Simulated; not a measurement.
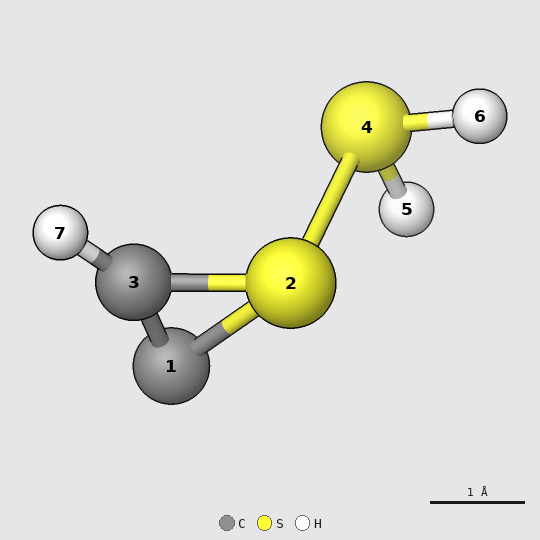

Atoms carry their numbers in the input. State: charge +1, singlet. Computed geometry: PBE0-D4/def2-TZVP optimisation. No frequency run is at hand to confirm it as a minimum.

How are the neighbours of atom 2 arranged?

S2 has 3 neighbours (C1 at 1.86, C3 at 1.69, S4 at 2.36 Å); the arrangement is trigonal pyramidal.

How are the neighbours of atom 4 arranged?

S4 has 3 neighbours (S2 at 2.36, H5 at 1.35, H6 at 1.35 Å); the arrangement is trigonal pyramidal.

What is the dihedral angle C3–C1–S2–S4?

101° in size, that is anticlinal.

Cost: the PBE0-D4/def2-TZVP run behind this (7 atoms in its input) took 25 s of wall time on 2 threads of Arm Neoverse V2. The host was shared with other jobs. The program was a development build.
